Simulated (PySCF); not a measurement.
**Spin–spin coupling calculation of C$_{4}$H$_{2}$F$_{5}$N**

- system: C$_{4}$H$_{2}$F$_{5}$N
- method: PBE0/3-21G indirect spin-spin coupling, non-relativistic, gas phase (PySCF 2.14.0)

The run did not end well. The geometry comes from this level: GFN2-xTB, altered.

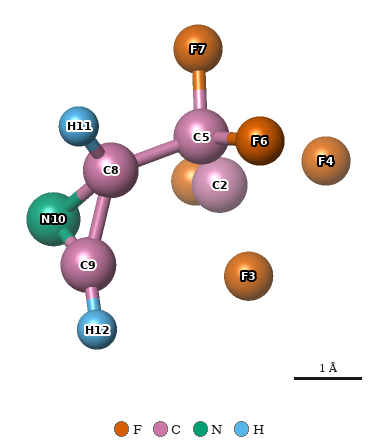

Fig. 1: The input geometry (ball-and-stick view, seen at a tilt; atoms are numbered from 1 in the order of the input). Sticks are drawn by distance; a stretched bond gets none, so the picture shows separate pieces. Bond lengths as drawn: C–C 1.46 to 1.51 Å, C–F 0.66 to 1.36 Å, C–H 1.06 to 1.08 Å and C–N 1.25 to 1.49 Å.

### Input file
```
{"job": {"kind": "j", "xc": "PBE0", "basis": "3-21G", "scf": {"guess": "1e", "max_cycle": 53}}, "charge": 0, "multiplicity": 1}
F     -1.704449     0.286510    -1.149305
C     -1.507957     0.362798    -0.519271
F     -0.769079     1.660611     0.221068
F     -2.392567     0.415431     0.881458
C     -0.286996    -0.645698     0.532847
F     -0.061920    -0.487042     1.867373
F     -0.879338    -1.855892     0.408606
C      1.020856    -0.596555    -0.221633
C      1.585094     0.669795    -0.672833
N      1.061059     0.002116    -1.588007
H      1.651636    -1.453661    -0.015357
H      2.088367     1.564615    -0.401006
```

The first line tells a small driver script what to run in PySCF; the rest is the geometry in Å.

Machine: 1 CPU thread, shared host.

Run as:
```bash
OMP_NUM_THREADS=1 python <driver script> task.json out
```

### What the program printed
```
final grid: 124592 points
cycle   1  E = -365.5925219298  dE =  2.275e+02  |g| = 9.575e+00  |ddm| = 2.441e+02
cycle   2  E = -425.4394050485  dE = -5.985e+01  |g| = 1.582e+01  |ddm| = 2.450e+02
cycle   3  E = -619.6245014521  dE = -1.942e+02  |g| = 1.219e+01  |ddm| = 2.320e+01
cycle   4  E = -623.6028733689  dE = -3.978e+00  |g| = 1.155e+01  |ddm| = 7.014e+00
cycle   5  E = -626.6330545301  dE = -3.030e+00  |g| = 1.110e+01  |ddm| = 4.082e+00
cycle   6  E = -627.4054353391  dE = -7.724e-01  |g| = 1.104e+01  |ddm| = 1.589e+00
cycle   7  E = -628.3211489985  dE = -9.157e-01  |g| = 1.089e+01  |ddm| = 1.287e+00
cycle   8  E = -628.4776713105  dE = -1.565e-01  |g| = 1.089e+01  |ddm| = 9.408e-01
cycle   9  E = -629.1702529745  dE = -6.926e-01  |g| = 1.081e+01  |ddm| = 8.986e-01
cycle  10  E = -363.1399993302  dE =  2.660e+02  |g| = 9.359e+00  |ddm| = 2.394e+02
cycle  11  E = -622.5226429305  dE = -2.594e+02  |g| = 1.175e+01  |ddm| = 2.395e+02
cycle  12  E = -623.1377511753  dE = -6.151e-01  |g| = 1.167e+01  |ddm| = 8.225e-01
cycle  13  E = -622.0830879848  dE =  1.055e+00  |g| = 1.178e+01  |ddm| = 1.568e+00
cycle  14  E = -621.5580001772  dE =  5.251e-01  |g| = 1.174e+01  |ddm| = 1.631e+00
cycle  15  E = -626.3320227577  dE = -4.774e+00  |g| = 1.140e+01  |ddm| = 6.872e+00
cycle  16  E = -626.1584427415  dE =  1.736e-01  |g| = 1.139e+01  |ddm| = 1.159e+00
cycle  17  E = -624.9673435582  dE =  1.191e+00  |g| = 1.149e+01  |ddm| = 2.890e+00
cycle  18  E = -625.5268219123  dE = -5.595e-01  |g| = 1.143e+01  |ddm| = 2.136e+00
cycle  19  E = -365.3366907417  dE =  2.602e+02  |g| = 9.937e+00  |ddm| = 2.360e+02
cycle  20  E = -627.6716311642  dE = -2.623e+02  |g| = 1.101e+01  |ddm| = 2.361e+02
cycle  21  E = -636.7185511721  dE = -9.047e+00  |g| = 1.007e+01  |ddm| = 7.366e+00
cycle  22  E = -635.8778465123  dE =  8.407e-01  |g| = 1.004e+01  |ddm| = 2.729e+00
cycle  23  E = -637.8473909520  dE = -1.970e+00  |g| = 9.721e+00  |ddm| = 4.229e+00
cycle  24  E = -632.6092004854  dE =  5.238e+00  |g| = 1.072e+01  |ddm| = 7.122e+00
cycle  25  E = -630.8274970211  dE =  1.782e+00  |g| = 1.070e+01  |ddm| = 5.838e+00
cycle  26  E = -635.2313612518  dE = -4.404e+00  |g| = 1.033e+01  |ddm| = 9.399e+00
cycle  27  E = -633.1594900976  dE =  2.072e+00  |g| = 1.058e+01  |ddm| = 3.553e+00
cycle  28  E = -365.7965395352  dE =  2.674e+02  |g| = 9.702e+00  |ddm| = 2.372e+02
cycle  29  E = -630.6640577625  dE = -2.649e+02  |g| = 1.075e+01  |ddm| = 2.374e+02
cycle  30  E = -627.4414723566  dE =  3.223e+00  |g| = 1.098e+01  |ddm| = 3.252e+00
cycle  31  E = -627.1020171904  dE =  3.395e-01  |g| = 1.092e+01  |ddm| = 1.766e+00
cycle  32  E = -629.5847641064  dE = -2.483e+00  |g| = 1.069e+01  |ddm| = 8.879e+00
cycle  33  E = -629.1577812944  dE =  4.270e-01  |g| = 1.074e+01  |ddm| = 5.464e-01
cycle  34  E = -628.9517919310  dE =  2.060e-01  |g| = 1.075e+01  |ddm| = 3.932e-01
cycle  35  E = -627.8379232746  dE =  1.114e+00  |g| = 1.096e+01  |ddm| = 1.473e+00
cycle  36  E = -634.6950267571  dE = -6.857e+00  |g| = 1.033e+01  |ddm| = 6.464e+00
cycle  37  E = -364.3372280974  dE =  2.704e+02  |g| = 9.823e+00  |ddm| = 2.368e+02
cycle  38  E = -635.2293591242  dE = -2.709e+02  |g| = 1.022e+01  |ddm| = 2.366e+02
cycle  39  E = -635.0363507409  dE =  1.930e-01  |g| = 1.023e+01  |ddm| = 7.723e-01
cycle  40  E = -629.9402182502  dE =  5.096e+00  |g| = 1.089e+01  |ddm| = 5.620e+00
cycle  41  E = -628.0391764211  dE =  1.901e+00  |g| = 1.100e+01  |ddm| = 3.729e+00
cycle  42  E = -630.9459477286  dE = -2.907e+00  |g| = 1.071e+01  |ddm| = 5.160e+00
cycle  43  E = -629.5122758373  dE =  1.434e+00  |g| = 1.078e+01  |ddm| = 2.150e+00
cycle  44  E = -629.3511797714  dE =  1.611e-01  |g| = 1.084e+01  |ddm| = 1.672e+00
cycle  45  E = -625.0736886503  dE =  4.277e+00  |g| = 1.120e+01  |ddm| = 6.330e+00
cycle  46  E = -364.5690782749  dE =  2.605e+02  |g| = 9.613e+00  |ddm| = 2.383e+02
cycle  47  E = -625.9539889354  dE = -2.614e+02  |g| = 1.111e+01  |ddm| = 2.384e+02
cycle  48  E = -626.8864351071  dE = -9.324e-01  |g| = 1.106e+01  |ddm| = 5.164e+00
cycle  49  E = -627.3039717504  dE = -4.175e-01  |g| = 1.107e+01  |ddm| = 1.799e+00
cycle  50  E = -628.5567857925  dE = -1.253e+00  |g| = 1.091e+01  |ddm| = 2.134e+00
cycle  51  E = -631.6377104891  dE = -3.081e+00  |g| = 1.075e+01  |ddm| = 3.176e+00
cycle  52  E = -630.2641619142  dE =  1.374e+00  |g| = 1.089e+01  |ddm| = 2.189e+00
cycle  53  E = -631.5075275678  dE = -1.243e+00  |g| = 1.077e+01  |ddm| = 2.548e+00
SCF not converged, last energy = -631.5075275678
```

### Outcome

| quantity | value |
| --- | --- |
| outcome | not converged |
| total energy | −631.507528 hartree |
| HOMO | −17.53 eV |
| LUMO | −14.91 eV |
| dipole moment | 206.43 D |
| wall time | 23 s |
| peak memory | 0.58 GiB |

Some settings of this run were drawn to be unusual or wrong. The run did not converge. At least one of its steps failed, so the values that rest on that step are not results.

Hardware: one thread of Intel Xeon Platinum 8259CL. The machine was shared with other jobs.
